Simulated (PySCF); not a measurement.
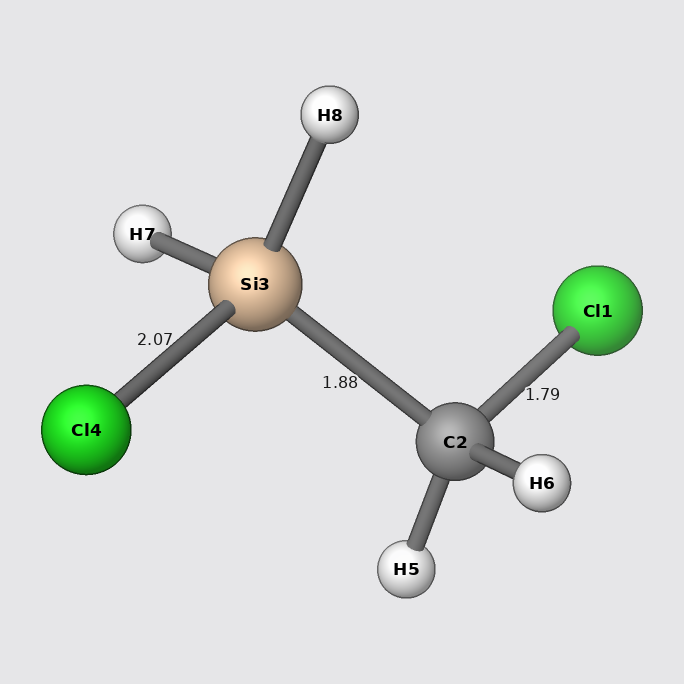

Bond lengths are marked in Å; every bond is drawn as one stick. Computed geometry: PBE0-D3(BJ)/def2-SVP optimisation. No frequency run is at hand to confirm it as a minimum.

> Assign a bond order to each marked bond.

Cl1–C2 single; C2–Si3 single; Si3–Cl4 single.

> Write the SMILES.

ClC[SiH2]Cl

Time and hardware: the PBE0-D3(BJ)/def2-SVP geometry optimisation behind this (8 atoms in its input) needed 14 s of wall time on one thread (processor not recorded).
